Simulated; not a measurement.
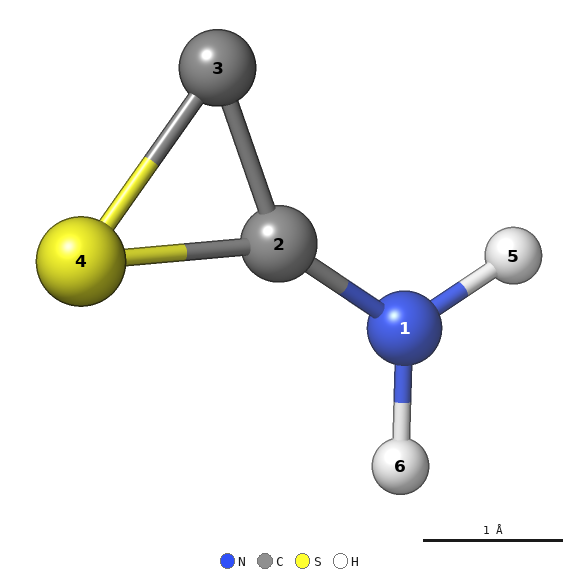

The atoms are numbered. The species has charge +1 and is a spin singlet. The computed structure is the end point of a PBE0-D4/def2-TZVP optimisation. No frequency run is at hand to confirm it as a minimum.

List the bonds and their lengths.

| bond | length (Å) |
| --- | --- |
| N1–C2 | 1.281 |
| N1–H5 | 1.016 |
| N1–H6 | 1.014 |
| C2–C3 | 1.442 |
| C2–S4 | 1.659 |
| C3–S4 | 1.744 |

Timing: the PBE0-D4/def2-TZVP run behind this (6 atoms in its input) took 23 s of wall time on 2 threads of Arm Neoverse V1. The host was shared, and the program was a development build.
